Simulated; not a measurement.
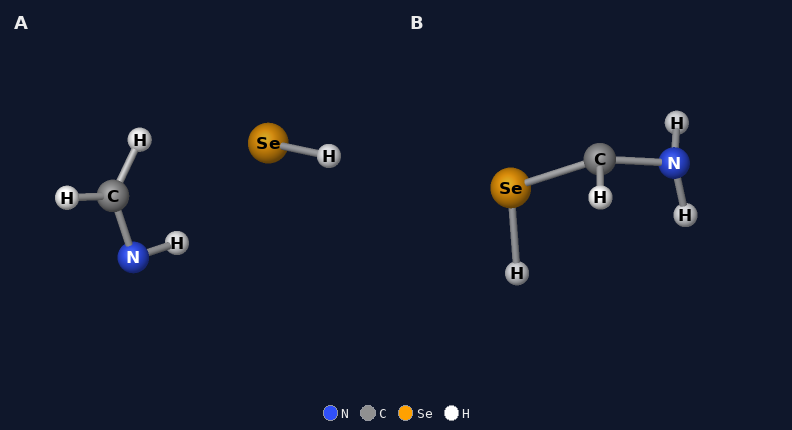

2 stationary structures of one formula. Charge −1, singlet. Geometries: PBE0-D4/def2-TZVPD. Electronic energies: RHF-CCSD(T) (frozen core)/def2-TZVPPD, without zero-point energy. No frequency run is at hand to confirm each as a minimum. Each is one conformer, not always the lowest.

> Which structure is the most stable?

A is lowest (C1); B lies 1.926 eV above it (C1).

Give E(B) − E(A) in eV at these levels too: r2SCAN-D4/def2-TZVPPD; PBE0-D4/def2-TZVPPD; ωB97M-V/def2-TZVPPD; B3LYP-D4/def2-TZVPPD; PBE-D4/def2-TZVPPD; PBE0-D4/def2-TZVPD; RHF-CCSD(T) (frozen core)/def2-TZVPPD.

```tsv
level	E(B) − E(A) (eV)
r2SCAN-D4/def2-TZVPPD	+1.774
PBE0-D4/def2-TZVPPD	+1.750
ωB97M-V/def2-TZVPPD	+1.938
B3LYP-D4/def2-TZVPPD	+1.917
PBE-D4/def2-TZVPPD	+1.643
PBE0-D4/def2-TZVPD	+1.761
RHF-CCSD(T) (frozen core)/def2-TZVPPD	+1.926
```

Run times: 14 timed runs behind this (inputs of 7 atoms) took 2.5 s to 2 min of wall time each (median 5.8 s), on 2 threads of Arm Neoverse V1. The hosts were shared with other jobs. The program was a development build.
